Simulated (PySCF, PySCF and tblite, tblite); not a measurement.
**C₄H₅F₂N: telling isomers apart by computed NMR**

Aim: see whether computed shieldings tell isomers of C₄H₅F₂N apart.

Computed with tblite 0.8.0 (tight binding) and PySCF 2.14.0 (DFT, with response routines of our own); each step states its level. Atoms count from 0 throughout.

### Step 1. The molecule as given

12 atoms, charge 0, multiplicity 1; geometry from: MMFF94s geometry. This is the first candidate.

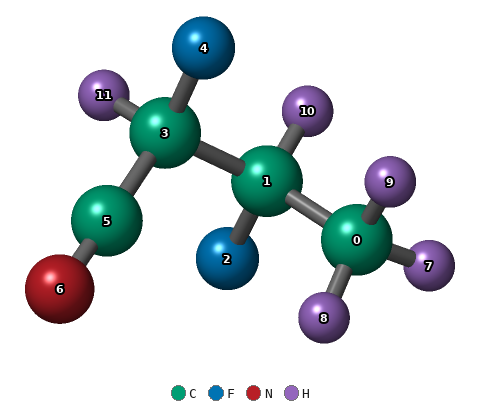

The starting geometry (carbon teal, fluorine blue, nitrogen red, hydrogen purple), atoms numbered.

### Step 2. GFN2-xTB relaxation, isomer A, conformer 1

Job settings and geometry (Å):

```
{"job": {"xc": "GFN2-xTB", "basis": "xTB", "kind": "relax"}, "charge": 0, "multiplicity": 1}
C     -1.269000    -0.568100    -0.332100
C     -0.307900     0.135700     0.595400
F      0.127700    -0.769300     1.543600
C      0.902700     0.763100    -0.091500
F      0.468400     1.752800    -0.900400
C      1.673600    -0.213100    -0.871500
N      2.296700    -0.971700    -1.495300
H     -2.138200    -0.918100     0.238800
H     -0.819700    -1.449400    -0.795500
H     -1.634900     0.109400    -1.111300
H     -0.849100     0.917100     1.137600
H      1.550900     1.211000     0.670300
```

Started as:

```
> OMP_NUM_THREADS=1 python ens_run.py task.json out
```

This one command runs the whole study; its stages follow in the order run.

Output:

```text
step      E/eV     max force
  0    -638.08214    2.774
  1    -637.93350    8.833
  2    -638.14241    0.516
  3    -638.14569    0.165
  4    -638.14888    0.278
  5    -638.15028    0.237
  6    -638.15143    0.095
  7    -638.15209    0.102
  8    -638.15299    0.184
  9    -638.15387    0.187
 10    -638.15468    0.102
 11    -638.15528    0.074
 12    -638.15583    0.095
 13    -638.15637    0.123
 14    -638.15687    0.089
 15    -638.15731    0.067
 16    -638.15779    0.100
 17    -638.15836    0.111
 18    -638.15894    0.094
 19    -638.15941    0.060
 20    -638.15975    0.049
 21    -638.16005    0.071
 22    -638.16035    0.066
 23    -638.16059    0.042
 24    -638.16075    0.032
 25    -638.16075    0.032
 26    -638.16081    0.060
 27    -638.16093    0.035
 28    -638.16097    0.021
 29    -638.16105    0.039
 30    -638.16111    0.050
 31    -638.16120    0.041
 32    -638.16128    0.026
 33    -638.16137    0.028
 34    -638.16145    0.029
 35    -638.16153    0.024
 36    -638.16160    0.027
 37    -638.16170    0.028
 38    -638.16182    0.037
 39    -638.16194    0.032
 40    -638.16205    0.031
 41    -638.16214    0.038
 42    -638.16224    0.049
 43    -638.16235    0.043
 44    -638.16245    0.029
 45    -638.16251    0.024
 46    -638.16258    0.031
 47    -638.16265    0.038
 48    -638.16271    0.028
 49    -638.16276    0.017
 50    -638.16280    0.022
 51    -638.16285    0.027
 52    -638.16289    0.028
 53    -638.16293    0.016
 54    -638.16295    0.015
 55    -638.16298    0.020
 56    -638.16301    0.019
 57    -638.16303    0.014
 58    -638.16304    0.010
 59    -638.16306    0.014
 60    -638.16307    0.016
 61    -638.16309    0.011
 62    -638.16310    0.011
 63    -638.16311    0.010
 64    -638.16312    0.015
 65    -638.16314    0.020
 66    -638.16315    0.016
 67    -638.16317    0.009
 68    -638.16318    0.009
 69    -638.16319    0.014
 70    -638.16320    0.019
 71    -638.16322    0.017
 72    -638.16324    0.009
 73    -638.16325    0.011
 74    -638.16326    0.012
 75    -638.16327    0.012
 76    -638.16328    0.008
 77    -638.16329    0.007
 78    -638.16329    0.008
 79    -638.16330    0.009
 80    -638.16331    0.009
 81    -638.16331    0.005
 82    -638.16331    0.005
 83    -638.16332    0.007
 84    -638.16332    0.009
 85    -638.16333    0.008
 86    -638.16334    0.006
 87    -638.16334    0.006
 88    -638.16335    0.008
 89    -638.16335    0.011
 90    -638.16335    0.012
 91    -638.16336    0.012
 92    -638.16336    0.003
```

The energy fell by 0.081 eV, and the atoms moved 0.10 Å (root mean square).

GFN2-xTB relaxation, isomer A, conformer 2:

Job settings and geometry (Å):

```
{"job": {"xc": "GFN2-xTB", "basis": "xTB", "kind": "relax"}, "charge": 0, "multiplicity": 1}
C     -1.275800     0.608400    -0.078500
C     -0.424100    -0.605400     0.182700
F     -0.984000    -1.658600    -0.477900
C      1.020100    -0.463300    -0.297400
F      1.698000    -1.611700     0.056300
C      1.699000     0.665300     0.335600
N      2.217400     1.588900     0.824800
H     -2.318200     0.402500     0.194500
H     -1.270600     0.861000    -1.141800
H     -0.959400     1.481800     0.499300
H     -0.451600    -0.869400     1.255100
H      1.050400    -0.400100    -1.378600
```

Output:

```text
step      E/eV     max force
  0    -638.03593    3.131
  1    -637.82244   10.410
  2    -638.10249    0.682
  3    -638.10698    0.229
  4    -638.11067    0.334
  5    -638.11213    0.262
  6    -638.11312    0.076
  7    -638.11364    0.080
  8    -638.11443    0.183
  9    -638.11526    0.200
 10    -638.11610    0.124
 11    -638.11683    0.081
 12    -638.11756    0.133
 13    -638.11833    0.167
 14    -638.11902    0.126
 15    -638.11958    0.079
 16    -638.12010    0.111
 17    -638.12067    0.127
 18    -638.12132    0.113
 19    -638.12195    0.071
 20    -638.12247    0.076
 21    -638.12287    0.073
 22    -638.12319    0.066
 23    -638.12345    0.050
 24    -638.12370    0.045
 25    -638.12394    0.064
 26    -638.12416    0.067
 27    -638.12435    0.041
 28    -638.12455    0.039
 29    -638.12455    0.039
 30    -638.12463    0.077
 31    -638.12482    0.047
 32    -638.12489    0.027
 33    -638.12506    0.057
 34    -638.12519    0.066
 35    -638.12533    0.041
 36    -638.12545    0.032
 37    -638.12560    0.045
 38    -638.12582    0.075
 39    -638.12607    0.072
 40    -638.12627    0.037
 41    -638.12641    0.036
 42    -638.12655    0.043
 43    -638.12670    0.054
 44    -638.12685    0.039
 45    -638.12698    0.036
 46    -638.12712    0.037
 47    -638.12728    0.050
 48    -638.12745    0.045
 49    -638.12758    0.037
 50    -638.12770    0.026
 51    -638.12782    0.041
 52    -638.12795    0.048
 53    -638.12809    0.041
 54    -638.12822    0.032
 55    -638.12838    0.056
 56    -638.12862    0.075
 57    -638.12892    0.069
 58    -638.12916    0.042
 59    -638.12928    0.033
 60    -638.12936    0.029
 61    -638.12945    0.039
 62    -638.12957    0.043
 63    -638.12970    0.038
 64    -638.12980    0.025
 65    -638.12988    0.036
 66    -638.12996    0.041
 67    -638.13005    0.037
 68    -638.13012    0.018
 69    -638.13017    0.024
 70    -638.13022    0.027
 71    -638.13026    0.020
 72    -638.13030    0.020
 73    -638.13034    0.016
 74    -638.13037    0.017
 75    -638.13040    0.015
 76    -638.13042    0.010
 77    -638.13044    0.010
 78    -638.13045    0.011
 79    -638.13046    0.009
 80    -638.13047    0.008
 81    -638.13049    0.011
 82    -638.13051    0.015
 83    -638.13054    0.018
 84    -638.13058    0.018
 85    -638.13061    0.017
 86    -638.13063    0.014
 87    -638.13066    0.012
 88    -638.13068    0.011
 89    -638.13070    0.010
 90    -638.13071    0.010
 91    -638.13072    0.009
 92    -638.13073    0.007
 93    -638.13073    0.013
 94    -638.13074    0.017
 95    -638.13074    0.005
 96    -638.13075    0.006
 97    -638.13075    0.004
 98    -638.13075    0.002
```

Gain 0.095 eV; displacement 0.17 Å root mean square.

### Step 3. Shieldings, isomer A, conformer 1: KT2/pcSseg-1 in cyclohexane

Job settings and geometry (Å):

```
{"job": {"xc": "KT2", "basis": "pcSseg-1", "solvent": "cyclohexane", "kind": "nmr", "pop": true}, "charge": 0, "multiplicity": 1}
C     -1.238343    -0.607509    -0.342297
C     -0.340184     0.154373     0.615381
F      0.102895    -0.677892     1.618497
C      0.905123     0.756452    -0.072400
F      0.504446     1.834988    -0.827678
C      1.590868    -0.212897    -0.911468
N      2.125477    -0.979631    -1.565804
H     -2.114413    -0.972153     0.187761
H     -0.703839    -1.455660    -0.765231
H     -1.555216     0.053917    -1.144353
H     -0.882966     0.972661     1.108195
H      1.607350     1.132665     0.687342
```

Output:

```text
coarse grid: 10680 points
cycle   1  E = -415.7669090436  dE =  8.131e-01  |g| = 9.235e-01  |ddm| = 3.047e+00
cycle   2  E = -415.2089400400  dE =  5.580e-01  |g| = 1.947e+00  |ddm| = 2.342e+00
cycle   3  E = -415.8755915069  dE = -6.667e-01  |g| = 4.024e-01  |ddm| = 1.795e+00
cycle   4  E = -415.9102455992  dE = -3.465e-02  |g| = 1.178e-01  |ddm| = 3.208e-01
cycle   5  E = -415.9128140775  dE = -2.568e-03  |g| = 4.173e-02  |ddm| = 1.093e-01
cycle   6  E = -415.9131913822  dE = -3.773e-04  |g| = 7.661e-03  |ddm| = 3.463e-02
cycle   7  E = -415.9132049963  dE = -1.361e-05  |g| = 1.779e-03  |ddm| = 7.447e-03
cycle   8  E = -415.9132056597  dE = -6.634e-07  |g| = 3.209e-04  |ddm| = 1.811e-03
final grid: 105896 points
cycle   9  E = -415.9942554820  dE = -2.074e-04  |g| = 3.461e-02  |ddm| = 5.861e-02
cycle  10  E = -415.9937962837  dE =  4.592e-04  |g| = 6.396e-02  |ddm| = 6.779e-02
cycle  11  E = -415.9944412962  dE = -6.450e-04  |g| = 2.289e-03  |ddm| = 4.592e-02
cycle  12  E = -415.9944423859  dE = -1.090e-06  |g| = 5.528e-04  |ddm| = 2.227e-03
cycle  13  E = -415.9944424401  dE = -5.419e-08  |g| = 2.650e-04  |ddm| = 6.248e-04
cycle  14  E = -415.9944424502  dE = -1.004e-08  |g| = 1.575e-04  |ddm| = 2.666e-04
cycle  15  E = -415.9944424557  dE = -5.548e-09  |g| = 2.373e-05  |ddm| = 1.109e-04
cycle  16  E = -415.9944424558  dE = -1.172e-10  |g| = 8.433e-06  |ddm| = 2.584e-05
converged SCF energy = -415.9944424558

GIAO shielding tensors (ppm)
atom      isotropic    diamagn.    paramagn.     s11        s22        s33       span
  0 C      167.479     250.725     -83.246    156.789    160.539    185.110     28.322
  1 C       93.056     244.554    -151.499     59.599     74.691    144.878     85.279
  2 F      367.527     475.366    -107.840    322.867    372.774    406.938     84.071
  3 C      101.687     245.554    -143.868     73.445     90.204    141.412     67.967
  4 F      384.718     472.540     -87.822    338.713    394.369    421.073     82.360
  5 C       76.084     261.891    -185.807    -30.866    -28.986    288.105    318.971
  6 N      -27.110     340.419    -367.529   -187.751   -168.222    274.642    462.393
  7 H       29.843      28.694       1.148     25.991     27.365     36.172     10.181
  8 H       29.707      30.937      -1.230     25.768     29.182     34.172      8.404
  9 H       30.141      30.070       0.071     25.998     28.631     35.796      9.798
 10 H       26.317      29.553      -3.236     23.530     26.263     29.158      5.628
 11 H       25.831      27.391      -1.561     23.401     25.326     28.764      5.363
```

It took 20 s on 1 thread of Arm Neoverse N1, shared host.

Key values: HOMO -8.18 eV, LUMO -1.64 eV; dipole 3.30 D.

### Step 4. Single-point energy, isomer A, conformer 1: PBE0/def2-SVP in cyclohexane

The job, as its differences from that of step 3:

```diff
@@ -1,2 +1,2 @@
-{"job": {"xc": "KT2", "basis": "pcSseg-1", "solvent": "cyclohexane", "kind": "nmr", "pop": true}, "charge": 0, "multiplicity": 1}
+{"job": {"xc": "PBE0", "basis": "def2-SVP", "solvent": "cyclohexane", "kind": "sp"}, "charge": 0, "multiplicity": 1}
 C     -1.238343    -0.607509    -0.342297
```

Output:

```text
coarse grid: 10680 points
cycle   1  E = -408.9241047944  dE =  8.290e-01  |g| = 7.710e-01  |ddm| = 3.724e+00
cycle   2  E = -408.6809602165  dE =  2.431e-01  |g| = 1.350e+00  |ddm| = 2.068e+00
cycle   3  E = -409.0280337995  dE = -3.471e-01  |g| = 2.157e-01  |ddm| = 1.348e+00
cycle   4  E = -409.0372791767  dE = -9.245e-03  |g| = 6.399e-02  |ddm| = 1.948e-01
cycle   5  E = -409.0380612566  dE = -7.821e-04  |g| = 1.424e-02  |ddm| = 5.835e-02
cycle   6  E = -409.0381062327  dE = -4.498e-05  |g| = 3.082e-03  |ddm| = 1.789e-02
cycle   7  E = -409.0381083864  dE = -2.154e-06  |g| = 4.242e-04  |ddm| = 3.103e-03
final grid: 105896 points
cycle   8  E = -409.0931662798  dE = -2.643e-05  |g| = 7.975e-03  |ddm| = 2.812e-02
cycle   9  E = -409.0931576830  dE =  8.597e-06  |g| = 1.075e-02  |ddm| = 1.887e-02
cycle  10  E = -409.0931798739  dE = -2.219e-05  |g| = 8.589e-04  |ddm| = 1.127e-02
cycle  11  E = -409.0931800105  dE = -1.366e-07  |g| = 2.336e-04  |ddm| = 1.023e-03
cycle  12  E = -409.0931800162  dE = -5.704e-09  |g| = 1.648e-04  |ddm| = 2.582e-04
cycle  13  E = -409.0931800220  dE = -5.840e-09  |g| = 2.985e-05  |ddm| = 1.311e-04
cycle  14  E = -409.0931800222  dE = -1.939e-10  |g| = 5.442e-06  |ddm| = 3.160e-05
converged SCF energy = -409.0931800222
```

It took 8.8 s on 1 thread of Arm Neoverse N1, shared host.

Key values: HOMO -9.54 eV, LUMO -0.29 eV; dipole 3.25 D.

### Step 5. Shieldings, isomer A, conformer 2: KT2/pcSseg-1 in cyclohexane

Job settings and geometry (Å):

```
{"job": {"xc": "KT2", "basis": "pcSseg-1", "solvent": "cyclohexane", "kind": "nmr", "pop": false}, "charge": 0, "multiplicity": 1}
C     -1.237552     0.643071    -0.016654
C     -0.456740    -0.649223     0.156726
F     -1.024194    -1.623974    -0.635391
C      1.021201    -0.514073    -0.256470
F      1.747705    -1.568154     0.251447
C      1.597195     0.732725     0.220231
N      2.059571     1.705298     0.597847
H     -2.288885     0.451060     0.182835
H     -1.140136     1.011451    -1.035696
H     -0.876512     1.399548     0.673833
H     -0.509152    -1.022782     1.187587
H      1.108697    -0.565633    -1.352322
```

Output:

```text
coarse grid: 10680 points
cycle   1  E = -415.7624255111  dE =  8.179e-01  |g| = 9.367e-01  |ddm| = 3.054e+00
cycle   2  E = -415.1621870436  dE =  6.002e-01  |g| = 2.022e+00  |ddm| = 2.580e+00
cycle   3  E = -415.8781607991  dE = -7.160e-01  |g| = 3.843e-01  |ddm| = 1.981e+00
cycle   4  E = -415.9088684984  dE = -3.071e-02  |g| = 1.329e-01  |ddm| = 3.142e-01
cycle   5  E = -415.9122080194  dE = -3.340e-03  |g| = 4.711e-02  |ddm| = 1.236e-01
cycle   6  E = -415.9126874892  dE = -4.795e-04  |g| = 8.364e-03  |ddm| = 3.849e-02
cycle   7  E = -415.9127039457  dE = -1.646e-05  |g| = 2.014e-03  |ddm| = 8.272e-03
cycle   8  E = -415.9127047882  dE = -8.425e-07  |g| = 2.892e-04  |ddm| = 1.995e-03
final grid: 105896 points
cycle   9  E = -415.9934728005  dE = -2.024e-04  |g| = 3.565e-02  |ddm| = 6.602e-02
cycle  10  E = -415.9929329481  dE =  5.399e-04  |g| = 6.806e-02  |ddm| = 7.412e-02
cycle  11  E = -415.9936711523  dE = -7.382e-04  |g| = 2.443e-03  |ddm| = 5.155e-02
cycle  12  E = -415.9936720337  dE = -8.814e-07  |g| = 1.278e-03  |ddm| = 2.813e-03
cycle  13  E = -415.9936723461  dE = -3.124e-07  |g| = 5.232e-04  |ddm| = 1.078e-03
cycle  14  E = -415.9936724063  dE = -6.025e-08  |g| = 9.635e-05  |ddm| = 4.221e-04
cycle  15  E = -415.9936724083  dE = -1.904e-09  |g| = 2.514e-05  |ddm| = 9.662e-05
cycle  16  E = -415.9936724084  dE = -1.189e-10  |g| = 7.364e-06  |ddm| = 2.435e-05
converged SCF energy = -415.9936724084

GIAO shielding tensors (ppm)
atom      isotropic    diamagn.    paramagn.     s11        s22        s33       span
  0 C      166.151     251.072     -84.921    145.279    169.255    183.918     38.639
  1 C       87.877     244.576    -156.700     60.395     77.998    125.238     64.843
  2 F      361.941     473.479    -111.538    329.084    368.587    388.153     59.070
  3 C       98.285     245.636    -147.351     65.944     90.043    138.869     72.925
  4 F      371.580     469.795     -98.216    336.745    379.679    398.315     61.570
  5 C       75.828     262.855    -187.027    -35.362    -26.841    289.688    325.049
  6 N      -25.868     340.260    -366.128   -174.690   -165.385    262.470    437.160
  7 H       29.846      28.641       1.205     26.096     27.358     36.084      9.988
  8 H       30.177      30.617      -0.439     27.068     28.617     34.847      7.779
  9 H       29.923      31.125      -1.202     25.230     29.247     35.292     10.062
 10 H       26.197      29.600      -3.403     24.289     25.712     28.591      4.302
 11 H       26.013      28.124      -2.110     24.227     25.806     28.007      3.779
```

Run time: 17 s. Hardware: 1 thread of Arm Neoverse N1, shared host.

This run: HOMO -8.17 eV, LUMO -1.52 eV; dipole 2.36 D.

### Step 6. Single-point energy, isomer A, conformer 2: PBE0/def2-SVP in cyclohexane

The job, as its differences from that of step 5:

```diff
@@ -1,2 +1,2 @@
-{"job": {"xc": "KT2", "basis": "pcSseg-1", "solvent": "cyclohexane", "kind": "nmr", "pop": false}, "charge": 0, "multiplicity": 1}
+{"job": {"xc": "PBE0", "basis": "def2-SVP", "solvent": "cyclohexane", "kind": "sp"}, "charge": 0, "multiplicity": 1}
 C     -1.237552     0.643071    -0.016654
```

Output:

```text
coarse grid: 10680 points
cycle   1  E = -408.9195265715  dE =  8.341e-01  |g| = 7.838e-01  |ddm| = 3.732e+00
cycle   2  E = -408.6601962603  dE =  2.593e-01  |g| = 1.394e+00  |ddm| = 2.659e+00
cycle   3  E = -409.0278907241  dE = -3.677e-01  |g| = 2.090e-01  |ddm| = 1.685e+00
cycle   4  E = -409.0364066270  dE = -8.516e-03  |g| = 6.896e-02  |ddm| = 2.067e-01
cycle   5  E = -409.0373219148  dE = -9.153e-04  |g| = 1.584e-02  |ddm| = 6.906e-02
cycle   6  E = -409.0373778383  dE = -5.592e-05  |g| = 3.161e-03  |ddm| = 2.132e-02
cycle   7  E = -409.0373801021  dE = -2.264e-06  |g| = 5.135e-04  |ddm| = 3.411e-03
final grid: 105896 points
cycle   8  E = -409.0922594800  dE = -2.844e-05  |g| = 7.823e-03  |ddm| = 2.834e-02
cycle   9  E = -409.0922503788  dE =  9.101e-06  |g| = 1.077e-02  |ddm| = 2.149e-02
cycle  10  E = -409.0922725351  dE = -2.216e-05  |g| = 8.788e-04  |ddm| = 1.359e-02
cycle  11  E = -409.0922726789  dE = -1.439e-07  |g| = 2.126e-04  |ddm| = 1.374e-03
cycle  12  E = -409.0922726829  dE = -4.012e-09  |g| = 1.599e-04  |ddm| = 2.469e-04
cycle  13  E = -409.0922726884  dE = -5.461e-09  |g| = 3.288e-05  |ddm| = 1.281e-04
cycle  14  E = -409.0922726886  dE = -2.404e-10  |g| = 6.009e-06  |ddm| = 3.330e-05
converged SCF energy = -409.0922726886
```

Run time: 8.4 s. Hardware: 1 thread of Arm Neoverse N1, shared host.

This run: HOMO -9.52 eV, LUMO -0.19 eV; dipole 2.30 D.

### Step 7. Couplings, isomer A, conformer 1: B3LYP/pcJ-1+6-31G*

Job settings and geometry (Å):

```
{"job": {"xc": "B3LYP", "basis": {"default": "6-31G*", "H": "pcJ-1", "F": "pcJ-1"}, "nuclei": ["H", "F", "P", "Si", "B"], "kind": "j"}, "charge": 0, "multiplicity": 1}
C     -1.238343    -0.607509    -0.342297
C     -0.340184     0.154373     0.615381
F      0.102895    -0.677892     1.618497
C      0.905123     0.756452    -0.072400
F      0.504446     1.834988    -0.827678
C      1.590868    -0.212897    -0.911468
N      2.125477    -0.979631    -1.565804
H     -2.114413    -0.972153     0.187761
H     -0.703839    -1.455660    -0.765231
H     -1.555216     0.053917    -1.144353
H     -0.882966     0.972661     1.108195
H      1.607350     1.132665     0.687342
```

Output:

```text
coarse grid: 10680 points
cycle   1  E = -409.7459271918  dE =  8.444e-01  |g| = 8.064e-01  |ddm| = 3.237e+00
cycle   2  E = -409.4128018479  dE =  3.331e-01  |g| = 1.540e+00  |ddm| = 1.696e+00
cycle   3  E = -409.8493378216  dE = -4.365e-01  |g| = 2.757e-01  |ddm| = 1.274e+00
cycle   4  E = -409.8644660793  dE = -1.513e-02  |g| = 8.074e-02  |ddm| = 2.372e-01
cycle   5  E = -409.8656614629  dE = -1.195e-03  |g| = 2.182e-02  |ddm| = 7.108e-02
cycle   6  E = -409.8657614160  dE = -9.995e-05  |g| = 4.250e-03  |ddm| = 1.914e-02
cycle   7  E = -409.8657653849  dE = -3.969e-06  |g| = 7.608e-04  |ddm| = 3.630e-03
final grid: 105896 points
cycle   8  E = -409.8471793582  dE = -8.950e-05  |g| = 8.060e-03  |ddm| = 1.817e-02
cycle   9  E = -409.8471646104  dE =  1.475e-05  |g| = 1.248e-02  |ddm| = 1.274e-02
cycle  10  E = -409.8471907994  dE = -2.619e-05  |g| = 1.800e-03  |ddm| = 7.982e-03
cycle  11  E = -409.8471913521  dE = -5.527e-07  |g| = 8.424e-04  |ddm| = 1.908e-03
cycle  12  E = -409.8471914960  dE = -1.439e-07  |g| = 2.015e-04  |ddm| = 6.711e-04
cycle  13  E = -409.8471915043  dE = -8.314e-09  |g| = 2.929e-05  |ddm| = 1.532e-04
cycle  14  E = -409.8471915045  dE = -1.889e-10  |g| = 6.807e-06  |ddm| = 3.107e-05
converged SCF energy = -409.8471915045

Indirect spin-spin couplings (Hz)
  i      j    bonds     total        FC       PSO       DSO        SD
  2 F    4 F    3    -36.604   -29.309   -26.036    -1.372    20.114
  2 F    7 H    3      6.261     4.990     1.857    -0.222    -0.365
  2 F    8 H    3     11.219    10.044     1.606    -0.042    -0.389
  2 F    9 H    3     51.348    53.181     0.289    -1.994    -0.127
  2 F   10 H    2     52.019    48.181     8.299    -0.821    -3.641
  2 F   11 H    3      5.402     4.677     1.024     0.410    -0.708
  4 F    7 H    4      1.109     1.312     1.082    -1.175    -0.110
  4 F    8 H    4      0.216     0.097     1.134    -0.707    -0.308
  4 F    9 H    4      4.161     4.020    -0.695     0.966    -0.130
  4 F   10 H    3      5.604     5.022     0.864     0.386    -0.668
  4 F   11 H    2     52.278    47.668     9.347    -0.861    -3.875
  7 H    8 H    2    -13.849   -13.374     1.884    -2.360         -
  7 H    9 H    2    -15.504   -14.993     1.988    -2.499         -
  7 H   10 H    3      4.449     4.519     0.056    -0.126         -
  7 H   11 H    4      1.469     1.979     1.333    -1.843         -
  8 H    9 H    2    -14.965   -14.515     1.824    -2.274         -
  8 H   10 H    3     12.542    13.479     1.758    -2.695         -
  8 H   11 H    4     -0.862    -0.376     1.047    -1.533         -
  9 H   10 H    3      1.521     1.613     0.140    -0.232         -
  9 H   11 H    4     -0.592    -0.055     1.248    -1.785         -
 10 H   11 H    3      3.702     3.699     0.103    -0.100         -
```

It took 33 s on 1 thread of Arm Neoverse N1, shared host.

This run: HOMO -9.33 eV, LUMO -0.52 eV; dipole 2.85 D.

(Continued in part 2 of 4.)
